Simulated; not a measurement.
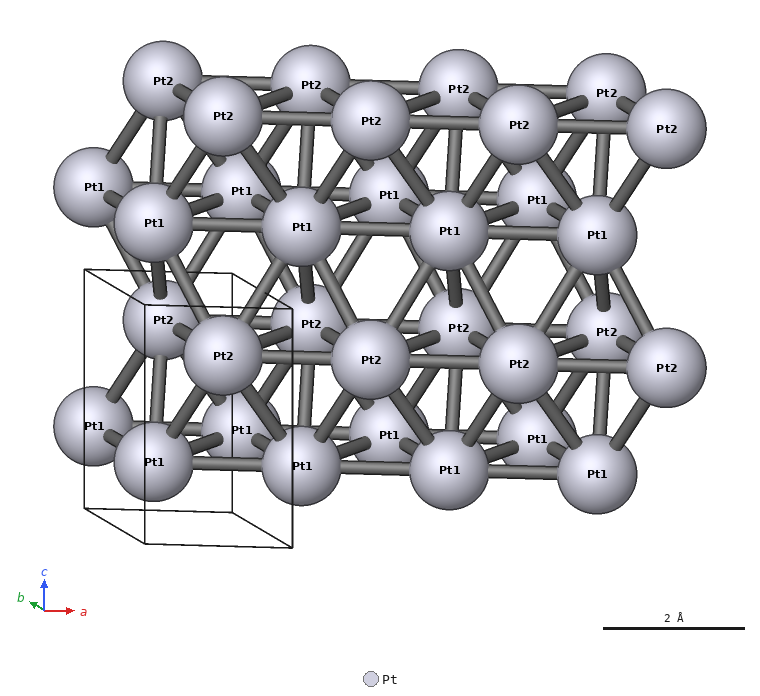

Figure 1. The structure as given in the input (ball-and-stick view of the cell of the calculation, repeated 4 × 2 × 2, seen slightly off an axis; atoms are numbered from 1 in the order of the input). An atom can appear more than once, as a periodic image. Near neighbours in the periodic cell (some may lie outside the picture): Pt has 12 Pt at 2.11 to 2.14 Å.

Pt: single-point calculation

System: Pt (P6₃/mmc, 2 atoms in the cell).
Method: DFT, PBEsol, plane waves, PAW, Ueff = 30 eV on Pt f.

**Input**
```yaml
crystal:
  lattice:
    - [2.1132881596, 0.0, 0.0]
    - [-1.0566440798, 1.8301612318, 0.0]
    - [0.0, 0.0, 3.5221761763]
  atoms:
    - { symbol: Pt, position: [0.3333333333, 0.6666666667, 0.25] }
    - { symbol: Pt, position: [0.6666666667, 0.3333333333, 0.75] }
kpoints:
  mp_grid: { grid: [17, 17, 10] }
  band_path:
    path:
      - [0.0, 0.0, 0.0]
      - [0.5, 0.0, 0.0]
      - [0.3333333333, 0.3333333333, 0.0]
      - [0.0, 0.0, 0.0]
      - [0.0, 0.0, 0.5]
      - [0.5, 0.0, 0.5]
      - [0.3333333333, 0.3333333333, 0.5]
      - [0.0, 0.0, 0.5]
      - [0.5, 0.0, 0.5]
    npoints: 8
scf:
  occupations: { method: fermi_dirac, width: 0.05 }
  max_iter: 75
hamiltonian:
  xc: pbesol
  pseudopotentials: { kind: paw }
  hubbard: { sites: [{ species: Pt, l: f, u_eff: 30.0 }] }
output:
  forces: true
  stress: true
  eigenvalues: true
  populations: true
```

Run as:
```bash
dft run input.yaml --threads 1 --pin off --max-ram 2048MiB --backend cpu --events-out ev --progress --plain --runs-dir out
```

**Output**
```
Error: inconsistent input (hamiltonian.hubbard.sites[].l, hamiltonian.hubbard.sites[].shell): hamiltonian.hubbard: the Pt pseudopotential carries no l=3 pseudo-atomic shell — pick an l its table provides
```

**Outcome**

| quantity | value |
| --- | --- |
| outcome | refused by the program |
| space group (tolerance 0.01 Å) | P6₃/mmc (194) |
| hardware | 1 thread of Arm Neoverse V1, 112 GiB of memory available, shared host |

**What went wrong**

This input holds a deliberate fault: a U on a shell that isn't there (`hamiltonian.hubbard`). The program refused the input: “inconsistent input (hamiltonian.hubbard.sites[].l, hamiltonian.hubbard.sites[].shell): hamiltonian.hubbard: the Pt pseudopotential carries no l=3 pseudo-atomic shell — pick an l its table provides”

Timing: the run behind this (2 atoms in its input) lasted 0.18 s of wall time on one thread of Arm Neoverse V1. The machine was shared, and the program was a development build.
